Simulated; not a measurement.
# Geometry relaxation of CH₅AlO₂ (charge +1) (part 1 of 2)

The run: geometry relaxation of CH₅AlO₂, charge +1, multiplicity 2. Method and program: HF/STO-3G, UHF.

The geometry was optimised with HF/STO-3G.

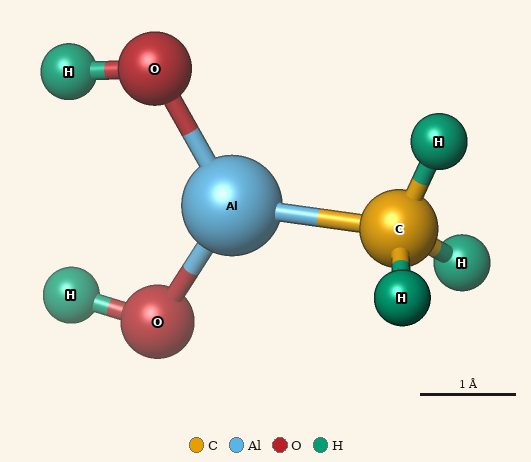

Fig. 1: The starting structure (ball-and-stick view, seen at a tilt). Sticks mark near contacts. Bond lengths as drawn: Al–C 1.88 Å, Al–O 1.67 Å, C–H 1.08 Å and H–O 0.98 Å.

**Results in brief**

| quantity | value |
| --- | --- |
| outcome | converged |
| total energy | −426.911429 hartree |
| basis functions | 29 |
| largest force | 0.008 eV/Å |
| ⟨S²⟩ | 0.755 |
| SCF solution under orbital rotations | stable |
| hardware | 1 thread of Arm Neoverse V2, 128 GiB of memory available, shared host |
| wall time | 23 s |
| peak memory | 0.1 GiB |

**Input**
```yaml
crystal:
  periodic: [false, false, false]
  atoms:
    - {symbol: C, position_ang: [-0.021749, 1.102731, -1.029086]}
    - {symbol: Al, position_ang: [0.002083, -0.274921, 0.257277]}
    - {symbol: O, position_ang: [0.929252, -1.647761, 0.020837]}
    - {symbol: O, position_ang: [-0.899896, -0.153246, 1.661342]}
    - {symbol: H, position_ang: [-0.230091, 0.724616, -2.021789]}
    - {symbol: H, position_ang: [-0.770147, 1.852721, -0.809585]}
    - {symbol: H, position_ang: [0.930946, 1.614021, -1.086703]}
    - {symbol: H, position_ang: [0.837310, -2.268828, 0.779608]}
    - {symbol: H, position_ang: [-0.777698, -0.949352, 2.228099]}
basis:
  gaussian:
    orbitals: STO-3G
total_charge: 1
magnetization:
  spin_polarized: true
  initial_magnetization: 1
hamiltonian:
  xc: hf
relax: {}
```

Launched with:
```bash
dft run input.yaml --threads 1 --pin off --max-ram 3480MiB --events-out events.jsonl --progress --plain --runs-dir runs
```

**What the program printed**
```
The last accepted step is kept in runs//last_step.txt (removed where the run ends without a failure and the disk answers)
Functional definition: HF
  name "HF"
  exchange = exact_x
  correlation = 0
401 factors; integrals over basis functions are off by at most 2.5e-5 eV
mean field evaluation 1: about -11607.6164 eV, gradient 2.8e1 eV
mean field evaluation 2: about -11607.6605 eV, gradient 2.8e1 eV
mean field evaluation 4: about -11613.4259 eV, gradient 1.8e0 eV
mean field evaluation 8: about -11613.4932 eV, gradient 4.5e-3 eV
mean field evaluation 16: about -11613.4903 eV, gradient 6.7e-6 eV
mean field evaluation 32: about -11615.6965 eV, gradient 3.6e-5 eV
mean field evaluation 64: about -11614.6379 eV, gradient 3.1e0 eV
mean field evaluation 96: about -11613.2441 eV, gradient 1.5e0 eV
mean field evaluation 128: about -11615.3978 eV, gradient 7.1e-1 eV
mean field evaluation 160: about -11615.6913 eV, gradient 3.8e-1 eV
mean field evaluation 192: about -11613.4290 eV, gradient 2.5e-2 eV
mean field -11615.69646248 eV, -426.8689715944 hartree, gradient 1.1e-6 eV, S^2 0.754844; 5 other end points of the search recorded, 0 dependent functions left out
the calculation of the forces begins
reference -11615.69646248 eV, -426.8689715944 hartree; 20, 19 occupied and 9, 10 virtual orbitals, 401 factors
relax step   1: F+E_penalty+E_count = -11615.69646248 eV  Δ(F+E_penalty+E_count) = +0.000e0 eV  max|allowed force component| = 7.220e0 eV/Å  Δτ_max = 0.0000 Å  (403 SCF iters, accepted)
these checks for a lower state are left out or cut short: starts, cluster_reference, orbital_swaps, neighbouring_geometries, increment
401 factors; integrals over basis functions are off by at most 2.4e-5 eV
mean field evaluation 224: about -11615.3516 eV, gradient 9.5e-5 eV
mean field -11616.37935451 eV, -426.8940674137 hartree, gradient 2.0e-5 eV, S^2 0.755441; 1 other end points of the search recorded, 0 dependent functions left out
[... from here on the field's lines of each further geometry are left out, up to the last ...]
relax step   2: F+E_penalty+E_count = -11616.37935451 eV  Δ(F+E_penalty+E_count) = -6.829e-1 eV  max|allowed force component| = 3.472e0 eV/Å  Δτ_max = 0.1036 Å  (85 SCF iters, accepted)
relax step   3: F+E_penalty+E_count = -11616.70658136 eV  Δ(F+E_penalty+E_count) = -3.272e-1 eV  max|allowed force component| = 1.175e0 eV/Å  Δτ_max = 0.1552 Å  (105 SCF iters, accepted)
relax step   4: F+E_penalty+E_count = -11616.74361591 eV  Δ(F+E_penalty+E_count) = -3.703e-2 eV  max|allowed force component| = 2.037e-1 eV/Å  Δτ_max = 0.0602 Å  (78 SCF iters, accepted)
relax step   5: F+E_penalty+E_count = -11616.74734375 eV  Δ(F+E_penalty+E_count) = -3.728e-3 eV  max|allowed force component| = 7.811e-2 eV/Å  Δτ_max = 0.0390 Å  (39 SCF iters, accepted)
relax step   6: F+E_penalty+E_count = -11616.74790234 eV  Δ(F+E_penalty+E_count) = -5.586e-4 eV  max|allowed force component| = 2.005e-2 eV/Å  Δτ_max = 0.0102 Å  (40 SCF iters, accepted)
relax step   7: F+E_penalty+E_count = -11616.74801279 eV  Δ(F+E_penalty+E_count) = -1.105e-4 eV  max|allowed force component| = 1.144e-2 eV/Å  Δτ_max = 0.0068 Å  (60 SCF iters, accepted)
relax step   8: F+E_penalty+E_count = -11616.74828737 eV  Δ(F+E_penalty+E_count) = -2.746e-4 eV  max|allowed force component| = 6.604e-2 eV/Å  Δτ_max = 0.0219 Å  (42 SCF iters, accepted)
relax step   9: F+E_penalty+E_count = -11616.74890404 eV  Δ(F+E_penalty+E_count) = -6.167e-4 eV  max|allowed force component| = 1.128e-1 eV/Å  Δτ_max = 0.0246 Å  (40 SCF iters, accepted)
relax step  10: F+E_penalty+E_count = -11616.75038825 eV  Δ(F+E_penalty+E_count) = -1.484e-3 eV  max|allowed force component| = 2.093e-1 eV/Å  Δτ_max = 0.0373 Å  (41 SCF iters, accepted)
relax step  11: F+E_penalty+E_count = -11616.75356752 eV  Δ(F+E_penalty+E_count) = -3.179e-3 eV  max|allowed force component| = 3.169e-1 eV/Å  Δτ_max = 0.0493 Å  (46 SCF iters, accepted)
relax step  12: F+E_penalty+E_count = -11616.66767861 eV  Δ(F+E_penalty+E_count) = +8.589e-2 eV  max|allowed force component| = 2.387e0 eV/Å  Δτ_max = 0.1971 Å  (52 SCF iters, rejected (line search))
relax step  13: F+E_penalty+E_count = -11616.76793304 eV  Δ(F+E_penalty+E_count) = -1.437e-2 eV  max|allowed force component| = 4.412e-1 eV/Å  Δτ_max = 0.0985 Å  (46 SCF iters, accepted)
relax step  14: F+E_penalty+E_count = -11616.78998244 eV  Δ(F+E_penalty+E_count) = -2.205e-2 eV  max|allowed force component| = 2.275e-1 eV/Å  Δτ_max = 0.1000 Å  (47 SCF iters, accepted)
relax step  15: F+E_penalty+E_count = -11616.81297438 eV  Δ(F+E_penalty+E_count) = -2.299e-2 eV  max|allowed force component| = 2.746e-1 eV/Å  Δτ_max = 0.1500 Å  (46 SCF iters, accepted)
relax step  16: F+E_penalty+E_count = -11616.77912393 eV  Δ(F+E_penalty+E_count) = +3.385e-2 eV  max|allowed force component| = 9.585e-1 eV/Å  Δτ_max = 0.2000 Å  (69 SCF iters, rejected (line search))
relax step  17: F+E_penalty+E_count = -11616.82994430 eV  Δ(F+E_penalty+E_count) = -1.697e-2 eV  max|allowed force component| = 1.494e-1 eV/Å  Δτ_max = 0.1000 Å  (48 SCF iters, accepted)
relax step  18: F+E_penalty+E_count = -11616.83953158 eV  Δ(F+E_penalty+E_count) = -9.587e-3 eV  max|allowed force component| = 1.146e-1 eV/Å  Δτ_max = 0.1000 Å  (47 SCF iters, accepted)
relax step  19: F+E_penalty+E_count = -11616.84582478 eV  Δ(F+E_penalty+E_count) = -6.293e-3 eV  max|allowed force component| = 2.028e-1 eV/Å  Δτ_max = 0.1158 Å  (48 SCF iters, accepted)
relax step  20: F+E_penalty+E_count = -11616.84845991 eV  Δ(F+E_penalty+E_count) = -2.635e-3 eV  max|allowed force component| = 3.022e-1 eV/Å  Δτ_max = 0.1328 Å  (46 SCF iters, accepted)
relax step  21: F+E_penalty+E_count = -11616.84342272 eV  Δ(F+E_penalty+E_count) = +5.037e-3 eV  max|allowed force component| = 9.536e-1 eV/Å  Δτ_max = 0.0360 Å  (41 SCF iters, rejected (line search))
relax step  22: F+E_penalty+E_count = -11616.85120293 eV  Δ(F+E_penalty+E_count) = -2.743e-3 eV  max|allowed force component| = 5.275e-2 eV/Å  Δτ_max = 0.0173 Å  (41 SCF iters, accepted)
relax step  23: F+E_penalty+E_count = -11616.85169325 eV  Δ(F+E_penalty+E_count) = -4.903e-4 eV  max|allowed force component| = 2.149e-2 eV/Å  Δτ_max = 0.0258 Å  (41 SCF iters, accepted)
relax step  24: F+E_penalty+E_count = -11616.85178056 eV  Δ(F+E_penalty+E_count) = -8.730e-5 eV  max|allowed force component| = 1.060e-2 eV/Å  Δτ_max = 0.0104 Å  (42 SCF iters, accepted)
the calculation of the forces begins
reference -11616.85179801 eV, -426.9114293918 hartree; 20, 19 occupied and 9, 10 virtual orbitals, 401 factors
relax step  25: F+E_penalty+E_count = -11616.85179801 eV  Δ(F+E_penalty+E_count) = -1.745e-5 eV  max|allowed force component| = 5.530e-3 eV/Å  Δτ_max = 0.0033 Å  (39 SCF iters, accepted)
401 factors; integrals over basis functions are off by at most 3.2e-5 eV
mean field evaluation 448: about -11616.8518 eV, gradient 1.1e-5 eV
mean field evaluation 480: about -11616.8518 eV, gradient 3.3e-2 eV
mean field evaluation 512: about -11616.4972 eV, gradient 7.6e-1 eV
```

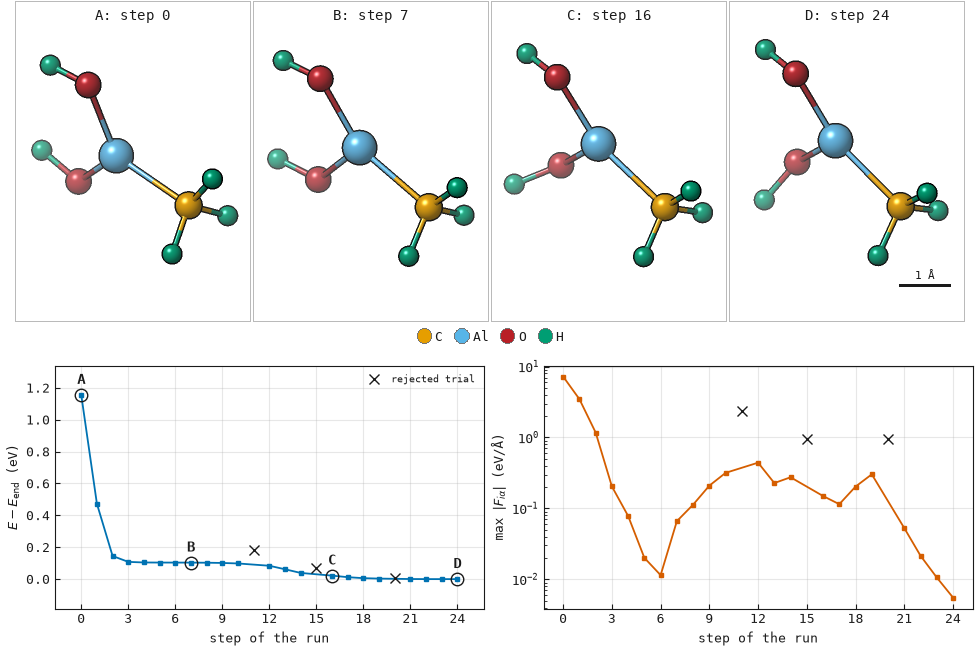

Fig. 2: Frames of the relaxation (ball-and-stick view, seen at a tilt) above the curves, on which the letters mark them (the first geometry is step 0 here and step 1 in the log).

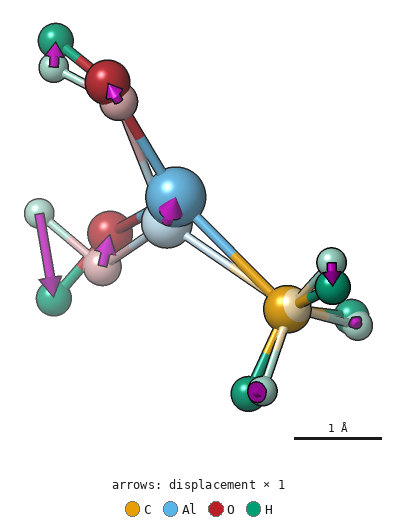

Fig. 3: Start (faint) and end (solid) with the displacements as pink arrows, at true length (ball-and-stick view, seen at a tilt). The two geometries are laid on each other by the best rigid fit. The atom that moves furthest after the best rigid fit is H8 (1.00 Å). Largest moves by element: H 1.00 Å, Al 0.42 Å, O 0.39 Å, C 0.07 Å. Distances before and after: Al2–O3 1.673 → 1.903 Å, Al2–O4 1.673 → 1.631 Å, O3–H8 0.985 → 1.009 Å, C1–Al2 1.885 → 1.870 Å. Among the angles that change: C1–Al2–O4 120.8° → 145.0°, Al2–O3–H8 110.9° → 126.4°, C1–Al2–O3 120.7° → 108.3°. The energy falls by 1.155 eV in 24 geometry steps. Largest force component: 7.2 eV/Å at the start, 0.0055 eV/Å at the end. The line search rejected the trial steps at points 11, 15, 20 (counted from 0) and went back. (Atoms are counted from 1 in the order of the input.)

```
mean field -11616.85179801 eV, -426.9114293918 hartree, gradient 1.4e-5 eV, S^2 0.755178; 3 other end points of the search recorded, 0 dependent functions left out
the calculation of the forces begins
reference -11616.85179801 eV, -426.9114293918 hartree; 20, 19 occupied and 9, 10 virtual orbitals, 401 factors
Total energy: -11616.85179801 eV, -426.9114293918 hartree
Atom 0 at     0.027359     1.048355    -1.026173 Å, force    -0.001040    -0.001852     0.001846 eV/Å
Atom 1 at    -0.322812    -0.067138     0.432827 Å, force    -0.000316     0.000858     0.004488 eV/Å
Atom 2 at     0.551679    -1.730499     0.135249 Å, force     0.001002     0.001939     0.000691 eV/Å
Atom 3 at    -1.029708    -0.166239     1.899576 Å, force     0.003400    -0.003859    -0.005530 eV/Å
Atom 4 at    -0.252480     0.579488    -1.961745 Å, force     0.000474     0.003011    -0.001338 eV/Å
Atom 5 at    -0.530814     1.972035    -0.941942 Å, force    -0.000694     0.000680    -0.002535 eV/Å
Atom 6 at     1.077817     1.305816    -1.088682 Å, force    -0.000820    -0.001023     0.000578 eV/Å
Atom 7 at     1.543105    -1.905573     0.203118 Å, force    -0.000207    -0.002109    -0.000459 eV/Å
Atom 8 at    -1.064135    -1.036265     2.347771 Å, force    -0.001798     0.002357     0.002259 eV/Å
Dipole moment:     0.631571    -0.698526    -0.085628 e Å
```

**Trajectory as extended XYZ (Å, eV, eV/Å), 25 frames, from step=1 to step=25**
```
9
Properties=species:S:1:pos:R:3:forces:R:3 step=1 energy=-11615.69646
C    -0.0217    1.1027   -1.0291    0.4709  -0.5452  -0.2785
Al    0.0021   -0.2749    0.2573   -4.5531   7.2200   0.6932
O     0.9293   -1.6478    0.0208    2.7400  -3.6313  -1.1119
O    -0.8999   -0.1532    1.6613    1.1835  -1.0708  -0.9619
H    -0.2301    0.7246   -2.0218   -0.0098  -0.0025  -0.0716
H    -0.7701    1.8527   -0.8096   -0.0748  -0.1644   0.2545
H     0.9309    1.6140   -1.0867    0.0637   0.0129   0.0147
H     0.8373   -2.2688    0.7796    0.5037  -1.8409   0.9361
H    -0.7777   -0.9494    2.2281   -0.3240   0.0222   0.5254
9
Properties=species:S:1:pos:R:3:forces:R:3 step=2 energy=-11616.37935
C    -0.0109    1.1162   -1.0602    0.2063  -0.2914  -0.0579
Al   -0.0580   -0.1933    0.2789   -2.3794   3.4718   0.6542
O     0.9207   -1.6409    0.0292    1.2295  -2.5837   0.4291
O    -0.9157   -0.1708    1.7038    0.8604  -0.8465  -0.6342
H    -0.2212    0.7283   -2.0504   -0.0191  -0.0152   0.0703
H    -0.7639    1.8565   -0.8242   -0.0034   0.0805  -0.0662
H     0.9470    1.6213   -1.1099   -0.0376  -0.0120   0.0375
H     0.8920   -2.3460    0.7633    0.3417  -0.0819  -0.4978
H    -0.7899   -0.9714    2.2694   -0.1985   0.2784   0.0651
9
Properties=species:S:1:pos:R:3:forces:R:3 step=3 energy=-11616.70658
C    -0.0212    1.1433   -1.0691   -0.0898   0.1815  -0.1552
Al   -0.1491   -0.0897    0.3310   -0.6180   0.7167   0.3505
O     0.9007   -1.6288    0.0529    0.3075  -1.1747   0.6236
O    -0.9336   -0.2087    1.7670    0.3174  -0.3100  -0.2358
H    -0.2070    0.6791   -2.0323    0.0012   0.0457   0.0726
H    -0.7434    1.9527   -0.9442    0.2321  -0.3661   0.0193
H     0.9639    1.5942   -1.1132   -0.0147  -0.0307   0.0103
H     0.9800   -2.4273    0.6977   -0.0619   0.8070  -0.6807
H    -0.7901   -1.0148    2.3101   -0.0737   0.1306  -0.0047
9
Properties=species:S:1:pos:R:3:forces:R:3 step=4 energy=-11616.74362
C    -0.0134    1.1415   -1.0779   -0.0195  -0.0355   0.0351
Al   -0.1859   -0.0479    0.3538   -0.0396   0.0345   0.0393
O     0.8897   -1.6102    0.0545    0.0262  -0.1892   0.1387
O    -0.9388   -0.2256    1.7906    0.1042  -0.1139  -0.0676
H    -0.2014    0.6650   -2.0330   -0.0002  -0.0120   0.0505
H    -0.7305    1.9441   -0.9586    0.0366   0.0615  -0.0754
H     0.9771    1.5799   -1.1183   -0.0393  -0.0067   0.0170
H     0.9896   -2.4109    0.6689   -0.0335   0.2037  -0.1399
H    -0.7864   -1.0360    2.3200   -0.0351   0.0576   0.0022
9
Properties=species:S:1:pos:R:3:forces:R:3 step=5 energy=-11616.74734
C    -0.0179    1.1450   -1.0757    0.0190  -0.0141   0.0031
Al   -0.1976   -0.0367    0.3610   -0.0070  -0.0221   0.0369
O     0.8851   -1.6001    0.0520   -0.0357   0.0781  -0.0201
O    -0.9359   -0.2413    1.7990    0.0452  -0.0466  -0.0328
H    -0.2012    0.6492   -2.0209    0.0053   0.0038  -0.0115
H    -0.7189    1.9656   -0.9890   -0.0163  -0.0111   0.0144
H     0.9787    1.5678   -1.1139    0.0119  -0.0100  -0.0099
H     0.9871   -2.3957    0.6651   -0.0036  -0.0061   0.0171
H    -0.7794   -1.0537    2.3223   -0.0189   0.0283   0.0029
```
